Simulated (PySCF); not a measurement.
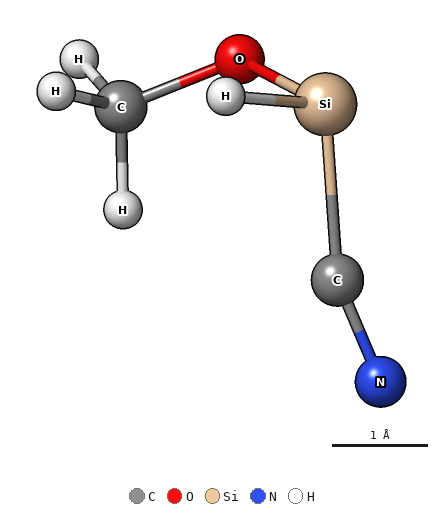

Fig. 1: The input geometry (ball-and-stick view, seen at a tilt).

# C₂H₄NOSi (charge −1): geometry relaxation

System: C₂H₄NOSi, charge −1.
Method: PBE0-D3(BJ)/def2-SVP geometry optimisation from the GFN2-xTB point and Hessian, gas phase (PySCF 2.14.0).

## Input
```
{"job": {"xc": "PBE0", "basis": "def2-SVP", "kind": "refine"}, "charge": -1, "multiplicity": 1}
C     -1.247786    -0.471416     0.092452
O     -0.529125    -0.241068    -1.047445
Si     0.851008     0.757490    -1.042796
C      2.007859     0.056641     0.228105
N      2.958273    -0.409814     0.714234
H     -1.583584     0.466478     0.566811
H     -0.661225    -1.027344     0.841722
H     -2.143249    -1.065903    -0.147378
H      0.361390     1.940929    -0.230885
```

The first line tells a small driver script what to run in PySCF; the rest is the geometry in Å.

Run on 1 CPU thread, shared host.

Launch command:
```bash
OMP_NUM_THREADS=1 python <driver script> task.json out
```

## Log
```
step      E/eV     max force
  0    -13537.86511   2.1259
  1    -13538.02138   0.9264
  2    -13538.05443   1.3599
  3    -13538.04845   0.8065
  4    -13538.06602   0.6272
  5    -13538.06883   0.1088
  6    -13538.06919   0.4324
  7    -13538.07111   0.1482
  8    -13538.07175   0.0274
  9    -13538.07195   0.0752
 10    -13538.07202   0.0092
```

## Trajectory as extended XYZ (Å, eV, eV/Å), 11 frames, from step=0 to step=10
```
9
Properties=species:S:1:pos:R:3:forces:R:3 step=0 energy=-13537.86511
C    -1.2478   -0.4714    0.0925   -0.1410  -0.1060   0.0290
O    -0.5291   -0.2411   -1.0474   -0.1770  -0.3570  -0.1770
Si    0.8510    0.7575   -1.0428    0.3270   0.9470  -1.8750
C     2.0079    0.0566    0.2281    0.1130  -0.3690   0.3660
N     2.9583   -0.4098    0.7142    0.4430  -0.2370   0.5350
H    -1.5836    0.4665    0.5668   -0.1160   0.2010   0.2390
H    -0.6612   -1.0273    0.8417    0.0470  -0.1400   0.3200
H    -2.1432   -1.0659   -0.1474   -0.2750  -0.1820   0.0620
H     0.3614    1.9409   -0.2309   -0.2230   0.2420   0.5020
9
Properties=species:S:1:pos:R:3:forces:R:3 step=1 energy=-13538.02138
C    -1.2207   -0.4653    0.0914   -0.0660  -0.0360   0.0240
O    -0.5220   -0.2450   -1.0677    0.0520  -0.0710  -0.2060
Si    0.8529    0.8090   -1.1215   -0.1820   0.4770  -0.7730
C     1.9848    0.0324    0.1847    0.5130  -0.3520   0.4060
N     2.8804   -0.4471    0.7646   -0.1570   0.0300   0.0880
H    -1.5825    0.4782    0.5486   -0.0550   0.0710   0.1340
H    -0.6125   -0.9808    0.8607    0.0190  -0.0530   0.1490
H    -2.1069   -1.0964   -0.1141   -0.0990  -0.0790   0.0470
H     0.3402    1.9211   -0.1719   -0.0260   0.0140   0.1310
9
Properties=species:S:1:pos:R:3:forces:R:3 step=2 energy=-13538.05443
C    -1.1987   -0.4598    0.0906   -0.0680  -0.0600   0.0610
O    -0.5292   -0.2236   -1.0886   -0.0220  -0.0570  -0.0570
Si    0.8415    0.8458   -1.1631   -0.1050   0.2220  -0.3090
C     1.9636    0.0167    0.1617    0.9730  -0.5970   0.7390
N     2.8046   -0.4993    0.8038   -0.7950   0.4500  -0.5100
H    -1.6044    0.4753    0.5395   -0.0010  -0.0430   0.0520
H    -0.5516   -0.9273    0.8679   -0.0590   0.0320  -0.0390
H    -2.0593   -1.1448   -0.0832    0.0790   0.0540   0.0330
H     0.3471    1.9230   -0.1538   -0.0020  -0.0010   0.0290
9
Properties=species:S:1:pos:R:3:forces:R:3 step=3 energy=-13538.04845
C    -1.2166   -0.4592    0.0845    0.0980   0.0650  -0.0670
O    -0.5145   -0.2637   -1.0893   -0.0380   0.1110   0.0720
Si    0.8398    0.8444   -1.1883   -0.1820  -0.1240   0.3830
C     2.0042    0.0041    0.1555   -0.4240   0.4060  -0.5530
N     2.8718   -0.4254    0.7986    0.4330  -0.3290   0.4480
H    -1.5804    0.4905    0.5377    0.0200   0.0110  -0.0420
H    -0.6185   -0.9572    0.8772    0.0840  -0.0290  -0.0160
H    -2.1057   -1.0944   -0.0981   -0.0540  -0.0580  -0.0360
H     0.3334    1.8670   -0.1029    0.0640  -0.0530  -0.1890
9
Properties=species:S:1:pos:R:3:forces:R:3 step=4 energy=-13538.06602
C    -1.1942   -0.4627    0.0913    0.0050  -0.0080  -0.0390
O    -0.5453   -0.2078   -1.0995   -0.0320  -0.0180   0.0480
Si    0.8378    0.8518   -1.1869   -0.0290  -0.0220  -0.0900
C     1.9541    0.0081    0.1689    0.5000  -0.2270   0.3030
N     2.7823   -0.4886    0.8345   -0.4570   0.2140  -0.2750
H    -1.5869    0.4608    0.5724    0.0100   0.0100   0.0160
H    -0.5367   -0.9484    0.8449   -0.0030   0.0030  -0.0090
H    -2.0608   -1.1379   -0.0759    0.0310   0.0090  -0.0060
H     0.3633    1.9308   -0.1748   -0.0250   0.0400   0.0510
9
Properties=species:S:1:pos:R:3:forces:R:3 step=5 energy=-13538.06883
C    -1.1895   -0.4605    0.0912   -0.0220  -0.0170   0.0630
O    -0.5412   -0.2115   -1.0987    0.0400   0.0240  -0.0250
Si    0.8335    0.8605   -1.1964   -0.0060  -0.0240   0.1060
C     1.9617    0.0129    0.1667    0.0380  -0.0090  -0.0830
N     2.7648   -0.5122    0.8334   -0.0800   0.0310   0.0090
H    -1.5932    0.4652    0.5631    0.0130  -0.0360  -0.0100
H    -0.5290   -0.9306    0.8540   -0.0210   0.0140  -0.0410
H    -2.0469   -1.1490   -0.0728    0.0320   0.0300   0.0130
H     0.3535    1.9312   -0.1657    0.0060  -0.0130  -0.0320
9
Properties=species:S:1:pos:R:3:forces:R:3 step=6 energy=-13538.06919
C    -1.1773   -0.4674    0.0936    0.0420   0.0430  -0.0220
O    -0.5408   -0.2165   -1.1035    0.0230   0.0600  -0.0050
Si    0.8290    0.8603   -1.2124    0.0150  -0.0480   0.1200
C     1.9507    0.0288    0.1697    0.2480  -0.1700   0.1440
N     2.7306   -0.5004    0.8652   -0.3040   0.2040  -0.2300
H    -1.5267    0.4572    0.6039    0.0020   0.0470  -0.0190
H    -0.5271   -0.9888    0.8247    0.0640  -0.0490   0.0510
H    -2.0653   -1.1060   -0.0718   -0.1020  -0.0810  -0.0140
H     0.3405    1.9388   -0.1947    0.0110  -0.0070  -0.0260
9
Properties=species:S:1:pos:R:3:forces:R:3 step=7 energy=-13538.07111
C    -1.1751   -0.4675    0.0936    0.0310   0.0090  -0.0430
O    -0.5484   -0.2054   -1.1080   -0.0440  -0.0050   0.0550
Si    0.8287    0.8586   -1.2107    0.0490  -0.0230   0.0360
C     1.9396    0.0176    0.1688    0.0890  -0.0100   0.0240
N     2.7201   -0.4958    0.8715   -0.1180   0.0520  -0.0730
H    -1.5285    0.4548    0.6060    0.0030   0.0230  -0.0020
H    -0.5126   -0.9862    0.8186    0.0170  -0.0110   0.0120
H    -2.0611   -1.1149   -0.0662   -0.0280  -0.0280  -0.0140
H     0.3509    1.9447   -0.1988    0.0020  -0.0070   0.0040
9
Properties=species:S:1:pos:R:3:forces:R:3 step=8 energy=-13538.07175
C    -1.1764   -0.4687    0.0945    0.0010   0.0000  -0.0030
O    -0.5486   -0.2046   -1.1043    0.0010   0.0000  -0.0030
Si    0.8308    0.8582   -1.2104    0.0130  -0.0160   0.0000
C     1.9428    0.0219    0.1650    0.0090   0.0110  -0.0100
N     2.7167   -0.4944    0.8711   -0.0270   0.0020  -0.0040
H    -1.5299    0.4545    0.6064   -0.0010  -0.0020   0.0060
H    -0.5151   -0.9892    0.8202    0.0030  -0.0010   0.0050
H    -2.0633   -1.1170   -0.0682    0.0050   0.0030  -0.0010
H     0.3565    1.9452   -0.1995   -0.0040   0.0030   0.0100
9
Properties=species:S:1:pos:R:3:forces:R:3 step=9 energy=-13538.07195
C    -1.1697   -0.4695    0.0954   -0.0080  -0.0120   0.0090
O    -0.5514   -0.1991   -1.1073   -0.0010  -0.0110   0.0080
Si    0.8303    0.8605   -1.2162    0.0000  -0.0010   0.0020
C     1.9330    0.0240    0.1642    0.0540  -0.0320   0.0380
N     2.6925   -0.5014    0.8800   -0.0530   0.0330  -0.0420
H    -1.5210    0.4518    0.6136    0.0030  -0.0170   0.0000
H    -0.5012   -0.9920    0.8149   -0.0220   0.0170  -0.0200
H    -2.0575   -1.1191   -0.0635    0.0290   0.0210   0.0040
H     0.3586    1.9507   -0.2064   -0.0020   0.0020   0.0010
9
Properties=species:S:1:pos:R:3:forces:R:3 step=10 energy=-13538.07202
C    -1.1694   -0.4700    0.0957   -0.0070   0.0000   0.0060
O    -0.5487   -0.2025   -1.1060    0.0010  -0.0010  -0.0070
Si    0.8301    0.8604   -1.2164    0.0000   0.0070   0.0000
C     1.9348    0.0261    0.1629   -0.0010   0.0030  -0.0020
N     2.6920   -0.4996    0.8797    0.0040  -0.0040   0.0060
H    -1.5163    0.4522    0.6148    0.0000  -0.0080  -0.0020
H    -0.5053   -0.9961    0.8153   -0.0030   0.0020  -0.0040
H    -2.0595   -1.1142   -0.0653    0.0040   0.0030   0.0050
H     0.3558    1.9497   -0.2060    0.0010  -0.0030  -0.0030
```

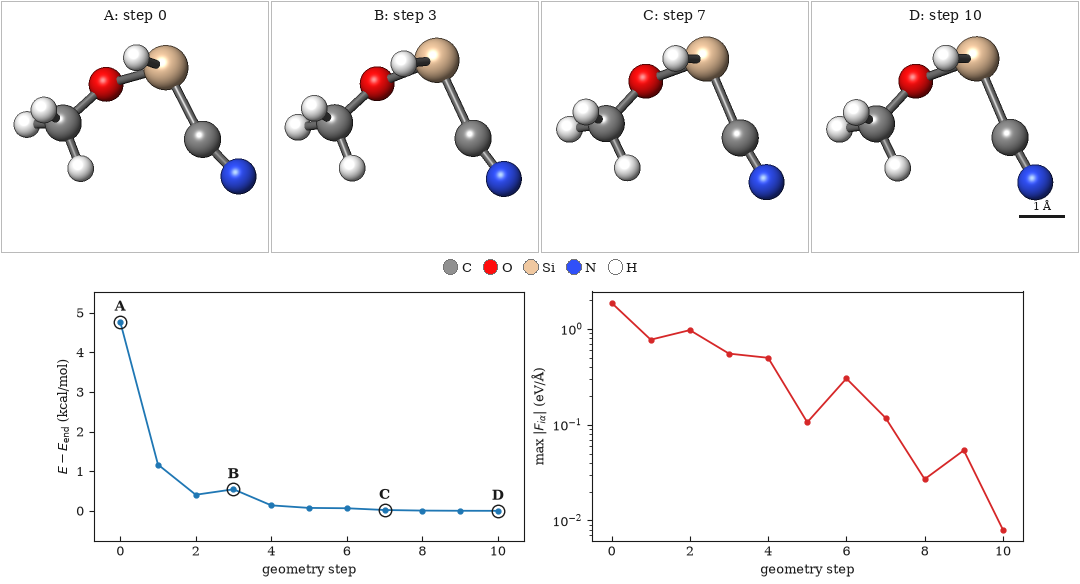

Fig. 2: Frames of the relaxation (ball-and-stick view, seen at a tilt) above the curves, on which the letters mark them (steps are counted from 0).

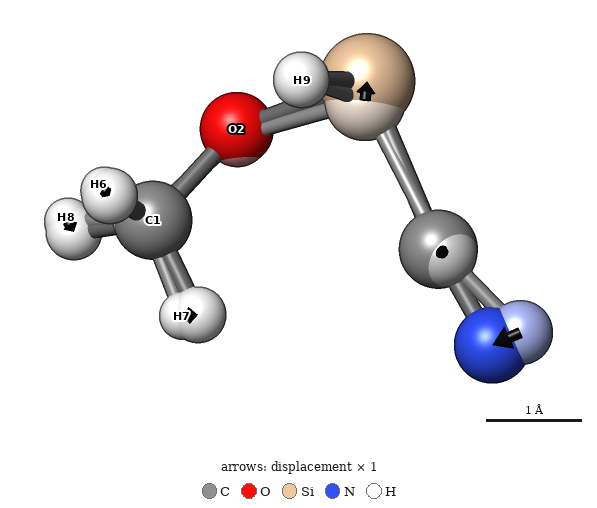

Fig. 3: Start (faint) and end (solid) with the displacements as black arrows, at true length (ball-and-stick view, seen at a tilt). The two geometries are laid on each other by the best rigid fit. The energy falls by 4.77 kcal/mol in 10 geometry steps. The largest force component goes from 1.9 to 0.008 eV/Å. N5 moves most after the best rigid fit: 0.33 Å. By element the largest moves are N 0.33 Å, Si 0.20 Å, H 0.16 Å, C 0.10 Å, O 0.07 Å. Among the contacts that change: Si3–C4 1.856 → 1.954 Å, Si3–H9 1.516 → 1.560 Å, O2–Si3 1.703 → 1.744 Å, C1–O2 1.367 → 1.379 Å. Among the angles that change: Si3–C4–N5 161.0° → 172.8°, O2–Si3–C4 106.6° → 98.2°, C4–Si3–H9 97.4° → 90.7°. (Atoms are counted from 1 in the order of the input.)

## Summary

| quantity | value |
| --- | --- |
| outcome | converged |
| total energy | −497.514974 hartree |
| wall time | 49 s |
| peak memory | 0.48 GiB |

Hardware: one thread of Arm Neoverse V1. The machine was shared with other jobs.
